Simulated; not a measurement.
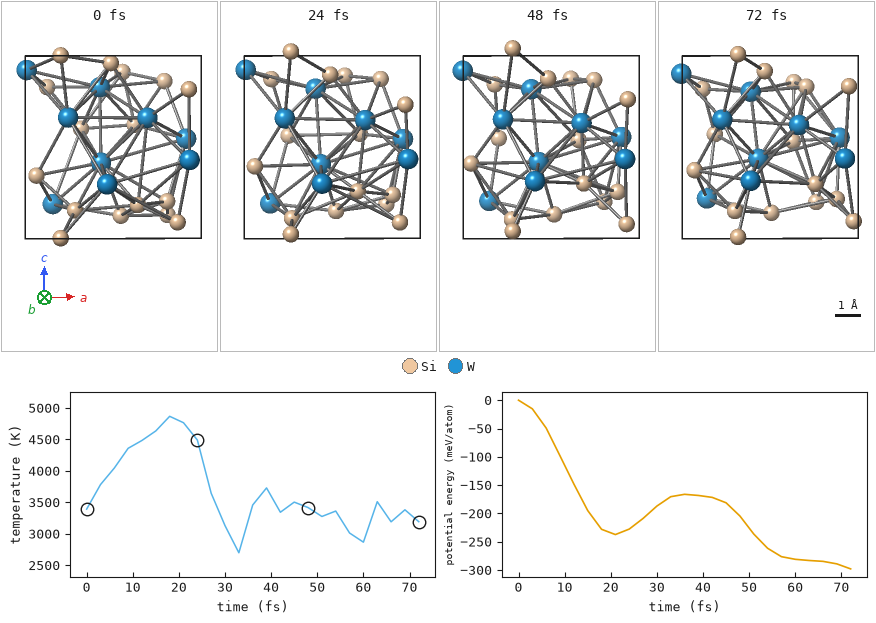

Molecular dynamics of an amorphous cell of composition Si5W3 (24 atoms in the cell), 72 fs long. Frames and the history of the run. A ball-and-stick model of the simulation cell, seen along the b axis. Bonds to atoms that aren't drawn are left out.

Method: DFT PBE, scalar-relativistic, plane waves, PAW. Settings: plane-wave cutoff 320 eV; k-point mesh 1 × 1 × 1; Fermi-Dirac smearing 0.305 eV; volume 1.05 times that of the reference cell; set temperature 3540 K; time step 3 fs.

Input
```yaml
crystal:
  lattice:
    - [7.204199, -0.081882, 0.007051]
    - [-0.081882, 7.490234, 0.162359]
    - [0.007051, 0.162359, 7.495186]
  atoms:
    - { symbol: Si, position: [0.6219948429, 0.9160904245, 0.6229540014] }
    - { symbol: Si, position: [0.8067163913, 0.5716693301, 0.203134483] }
    - { symbol: Si, position: [0.1244983829, 0.7966959534, 0.8296238499] }
    - { symbol: Si, position: [0.8665205405, 0.1518669507, 0.0882312668] }
    - { symbol: Si, position: [0.9306092597, 0.0229289585, 0.8157989784] }
    - { symbol: Si, position: [0.5433957362, 0.7062958954, 0.1252504352] }
    - { symbol: Si, position: [0.3168042865, 0.8530842592, 0.6016509352] }
    - { symbol: Si, position: [0.5527635919, 0.9204906651, 0.9113210347] }
    - { symbol: Si, position: [0.20133259, 0.0609277086, 0.0030166746] }
    - { symbol: Si, position: [0.8088514844, 0.8613761581, 0.1286689525] }
    - { symbol: Si, position: [0.2832549911, 0.2978128586, 0.1549469452] }
    - { symbol: Si, position: [0.4860226793, 0.2017400468, 0.9602543779] }
    - { symbol: Si, position: [0.0636720378, 0.3672965828, 0.3457702535] }
    - { symbol: Si, position: [0.7907987763, 0.7465234829, 0.8611500355] }
    - { symbol: Si, position: [0.6406813303, 0.3205944559, 0.1833635604] }
    - { symbol: W, position: [0.1563843151, 0.7354327155, 0.1896923436] }
    - { symbol: W, position: [0.4301583582, 0.5006353856, 0.4158016964] }
    - { symbol: W, position: [0.9346777602, 0.0288567241, 0.4291212302] }
    - { symbol: W, position: [0.4239339128, 0.5404422203, 0.8286342611] }
    - { symbol: W, position: [0.9146427451, 0.6237646325, 0.5459586149] }
    - { symbol: W, position: [0.0077190299, 0.4564722219, 0.9232719845] }
    - { symbol: W, position: [0.6942874041, 0.2732259251, 0.6604469466] }
    - { symbol: W, position: [0.2436219706, 0.2011796532, 0.6629320916] }
    - { symbol: W, position: [0.4655344387, 0.0096152131, 0.2969733873] }
  symmetry: { detect: false }
basis:
  ecutwfc: 320
  xc_grid: 1
kpoints:
  mp_grid: { grid: [1, 1, 1], shift: [0.25, 0.25, 0.25] }
hamiltonian:
  xc: pbe
scf:
  occupations: { method: fermi_dirac, width: 0.3051 }
  lower_state_search: "off"
  convergence: { dr2_threshold: 1.0e-05 }
output:
  forces: true
  stress: true
md:
  timestep: 3.0
  n_steps: 24
  ensemble: nvt_langevin
  friction: 0.03
  temperature: 3540.0
  initial_velocities: maxwell_boltzmann
  seed: 9304
```

Run as
```bash
dft run input.yaml --threads 2 --pin off --max-ram 5120MiB --backend cpu --events-out ev --progress --plain --runs-dir out
```

What happens in this trajectory?

Answer. The mean temperature in the second half is 3327 K (standard deviation 216 K). The potential energy still changes at the end, so equilibrium isn't shown. The potential energy in the second half lies on average 239 meV per atom below the first frame. The mean pressure there is 2.9 GPa. In the second half of the run the atoms are, in the root-mean-square, this far from where they began (common drift taken out): Si 0.71 Å, W 0.28 Å. The run lasts only 72 fs, too short to tell vibration from diffusion. Bond changes: 7 Si–Si bonds break between 21 fs and 72 fs; one Si–Si bond forms at about 54 fs.

Limits of the set-up: the cutoff lies below the recommended one; the periodic images lie only 7.2 Å apart, so the values are limited by the cell's size.

Cost: 2.6 min on 2 threads of AMD EPYC (Zen 3), with other jobs on the host, peak memory 0.53 GiB.
